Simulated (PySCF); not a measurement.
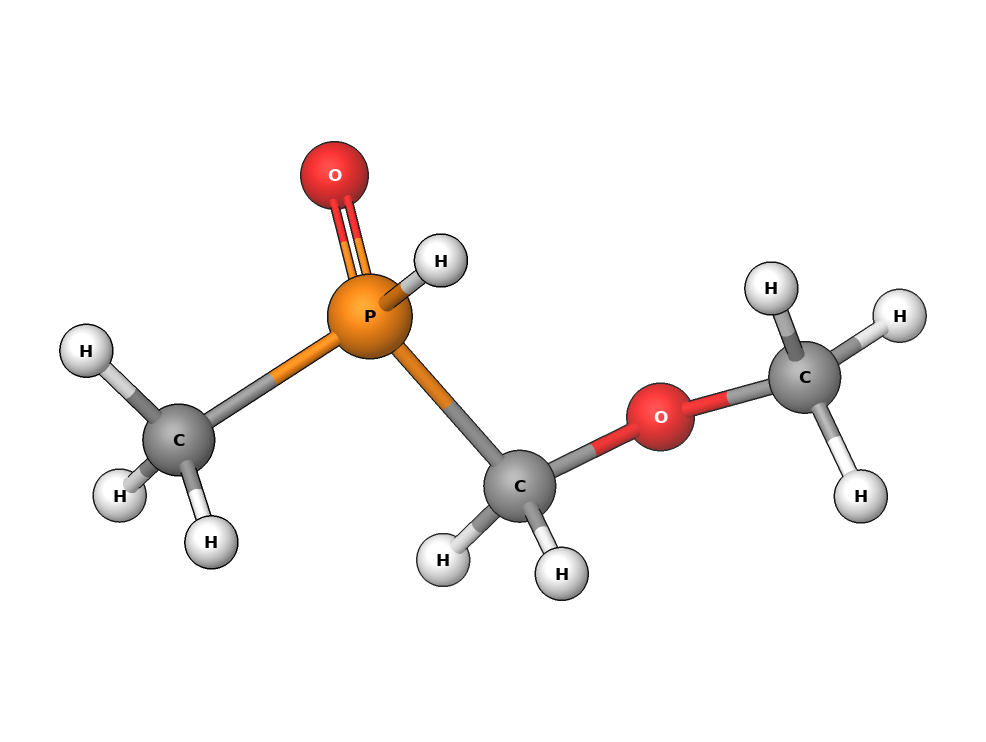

Multiple sticks mark multiple bonds (one Kekulé form).

Geometry: an image of a reaction path computed with GFN2-xTB, not a minimum.

Describe the molecule.

Formula C₃H₉O₂P. SMILES: `COC[P@H](C)=O`. It has no ring. Among its groups: ether. Coordination: 3 C tetrahedral; 1 O bent; 1 P tetrahedral.

The PBE0/pcSseg-1 NMR shielding run behind this (15 atoms in its input) took 13 s on one thread of AMD EPYC 7R13, with a peak memory of 0.75 GiB. The host was shared with other jobs.
